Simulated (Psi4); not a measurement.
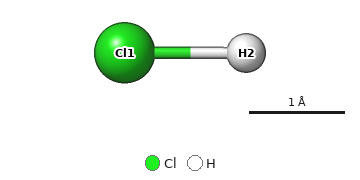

**Figure 1.** The input geometry (ball-and-stick view, seen on its broad side; atoms are numbered from 1 in the order of the input).

# Single-point calculation of HCl

System: HCl, SMILES Cl.
Method: M06-L/def2-SVP, RKS (Psi4 1.11).

The geometry comes from this level: PBE0-D4/def2-TZVP.

### Input (clh.inp)
```
memory 1.6 GB

molecule molecule1 {
  0 1
  Cl     1.03179046    -0.33731611     0.53063510
  H     -1.03179046     0.33731611    -0.53063510
  units au
  symmetry c1
}

set {
  basis def2-SVP
  puream true
  scf_type pk
  dft_radial_points 15
  dft_spherical_points 26
}

e_tot, wfn = energy('m06-l', return_wfn=True)
```

Launch command:
```bash
psi4 -n 1 clh.inp clh.out
```

### The program's output
```
Psi4 1.11 release

   => Loading Basis Set <=

    Name: DEF2-SVP
    Role: ORBITAL
    Keyword: BASIS

         ---------------------------------------------------------
                                   SCF
                              RKS Reference
                        1 Threads,   1525 MiB Core
         ---------------------------------------------------------

  ==> Geometry <==

    Molecular point group: c1
    Full point group: C_inf_v

    Geometry (in Bohr), charge = 0, multiplicity = 1:

       Center              X                  Y                   Z               Mass
    ------------   -----------------  -----------------  -----------------  -----------------
         CL           0.000000000000    -0.000000000000     0.067695947906    34.968852682000
         H           -0.000000000000     0.000000000000    -2.348869648775     1.007825032230

  Running in c1 symmetry.

  Rotational constants: A = ************  B =     10.52329  C =     10.52329 [cm^-1]
  Rotational constants: A = ************  B = 315480.33126  C = 315480.33126 [MHz]
  Nuclear repulsion =    7.034776967508858

  Charge       = 0
  Multiplicity = 1
  Electrons    = 18
  Nalpha       = 9
  Nbeta        = 9

  ==> Algorithm <==

  SCF Algorithm Type is PK.
  DIIS enabled.
  MOM disabled.
  Fractional occupation disabled.
  Guess Type is SAD.
  Energy threshold   = 1.00e-06
  Density threshold  = 1.00e-06
  Integral threshold = 1.00e-12

  ==> Primary Basis <==

  Basis Set: DEF2-SVP
    Blend: DEF2-SVP
    Number of shells: 11
    Number of basis functions: 23
    Number of Cartesian functions: 24
    Spherical Harmonics?: true
    Max angular momentum: 2

  ==> DFT Potential <==

   => LibXC <=

    Version 7.1.2

   => Composite Functional: M06-L <=

    M06-L Meta-GGA XC Functional

    Deriv               =              1
    GGA                 =           TRUE
    Meta                =           TRUE

    Exchange Hybrid     =          FALSE
    MP2 Hybrid          =          FALSE

   => Exchange Functionals <=

    1.0000   XC_MGGA_X_M06_L

   => Correlation Functionals <=

    1.0000   XC_MGGA_C_M06_L

   => LibXC Density Thresholds  <==

    XC_MGGA_C_M06_L:  1.00E-12
    XC_MGGA_X_M06_L:  1.00E-15

   => Molecular Quadrature <=

    Radial Scheme          =       TREUTLER
    Pruning Scheme         =           NONE
    Nuclear Scheme         =       TREUTLER

    Blocking Scheme        =         OCTREE
    BS radius alpha        =              1
    Pruning alpha          =              1
    Radial Points          =             15
    Spherical Points       =             26
    Total Points           =            745
    Total Blocks           =             11
    Max Points             =             94
    Max Functions          =             23
    Weights Tolerance      =       1.00E-15

  ==> Integral Setup <==

  Using in-core PK algorithm.
   Calculation information:
      Number of atoms:                   2
      Number of AO shells:              11
      Number of primitives:             23
      Number of atomic orbitals:        24
      Number of basis functions:        23

      Integral cutoff                 1.00e-12
      Number of threads:                 1

  Performing in-core PK
  Using 76452 doubles for integral storage.
  We computed 2211 shell quartets total.
  Whereas there are 2211 unique shell quartets.

  ==> DiskJK: Disk-Based J/K Matrices <==

    J tasked:                  Yes
    K tasked:                   No
    wK tasked:                  No
    Memory [MiB]:             1143
    Schwarz Cutoff:          1E-12

  Cached 100.0% of DFT collocation blocks in 0.001 [GiB].

  Minimum eigenvalue in the overlap matrix is 5.4933655525E-02.
  Reciprocal condition number of the overlap matrix is 1.7898596495E-02.
    Using symmetric orthogonalization.

  ==> Pre-Iterations <==

  SCF Guess: Superposition of Atomic Densities via on-the-fly atomic UHF (no occupation information).

   -------------------------
    Irrep   Nso     Nmo
   -------------------------
     A         23      23
   -------------------------
    Total      23      23
   -------------------------

  ==> Iterations <==

                        Total Energy        Delta E     RMS |[F,P]|

   @RKS iter SAD:  -460.26834200460752   -4.60268e+02   0.00000e+00
   @RKS iter   1:  -460.31356893509252   -4.52269e-02   9.20594e-03 ADIIS/DIIS
   @RKS iter   2:  -460.31691557768653   -3.34664e-03   8.14527e-03 ADIIS/DIIS
   @RKS iter   3:  -460.33340079823353   -1.64852e-02   7.68546e-04 ADIIS/DIIS
   @RKS iter   4:  -460.33360670576349   -2.05908e-04   1.58984e-04 ADIIS/DIIS
   @RKS iter   5:  -460.33361353761785   -6.83185e-06   2.14485e-05 DIIS
   @RKS iter   6:  -460.33361368390018   -1.46282e-07   2.93625e-06 DIIS
   @RKS iter   7:  -460.33361368631904   -2.41886e-09   1.47785e-07 DIIS
  Energy and wave function converged.

  ==> Post-Iterations <==

   Electrons on quadrature grid:
      Ntotal   =   17.9685777245 ; deviation = -3.142e-02

    Orbital Energies [Eh]
    ---------------------

    Doubly Occupied:

       1A   -100.992974     2A     -9.393156     3A     -7.103827
       4A     -7.095508     5A     -7.095508     6A     -0.791241
       7A     -0.434959     8A     -0.287613     9A     -0.287613

    Virtual:

      10A      0.000105    11A      0.333105    12A      0.523086
      13A      0.635921    14A      0.635921    15A      0.747268
      16A      0.749400    17A      0.844354    18A      0.881259
      19A      0.881259    20A      1.134952    21A      1.590293
      22A      1.590293    23A      2.292050

    Final Occupation by Irrep:
              A
    DOCC [     9 ]
    NA   [     9 ]
    NB   [     9 ]

  @RKS Final Energy:  -460.33361368631904

   => Energetics <=

    Nuclear Repulsion Energy =              7.0347769675088578
    One-Electron Energy =                -649.7778932996757248
    Two-Electron Energy =                 210.6904059749798250
    DFT Exchange-Correlation Energy =     -28.2809033291320198
    Empirical Dispersion Energy =           0.0000000000000000
    VV10 Nonlocal Energy =                  0.0000000000000000
    Total Energy =                       -460.3336136863190404

Computation Completed

Properties will be evaluated at   0.000000,   0.000000,   0.000000 [a0]

Properties computed using the SCF density matrix

 Multipole Moments:

 ------------------------------------------------------------------------------------
     Multipole            Electronic (a.u.)      Nuclear  (a.u.)        Total (a.u.)
 ------------------------------------------------------------------------------------

 L = 1.  Multiply by 2.5417464519 to convert [e a0] to [Debye]
 Dipole X            :         -0.0000000           -0.0000000           -0.0000000
 Dipole Y            :         -0.0000000            0.0000000           -0.0000000
 Dipole Z            :          0.6255959           -1.1980385           -0.5724427
 Magnitude           :                                                    0.5724427

 ------------------------------------------------------------------------------------

	total time  =          0 seconds =       0.00 minutes

    Psi4 run time: 0:00:00.59
```

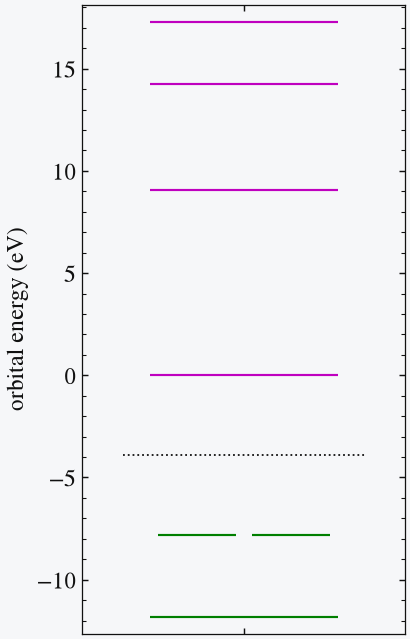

**Figure 2.** Orbital energies near the frontier; the dotted line parts filled from empty levels, and levels within 0.02 eV of each other stand side by side. Highest filled −7.83 eV, lowest empty 0.00 eV, 7.83 eV apart.

### Summary

```csv
quantity,value
outcome,converged
total energy,−460.333614 hartree
basis functions,23
HOMO,−7.83 eV
LUMO,0.00 eV
dipole moment,1.46 D
hardware,"1 thread of Intel Xeon @ 2.50GHz (Skylake/Cascade Lake), 16 GiB of memory available, shared host"
wall time,1.8 s
peak memory,0.18 GiB
```

### Notes

These settings are looser than, or depart from, a standard set-up, so the numbers are not reference values for this system.
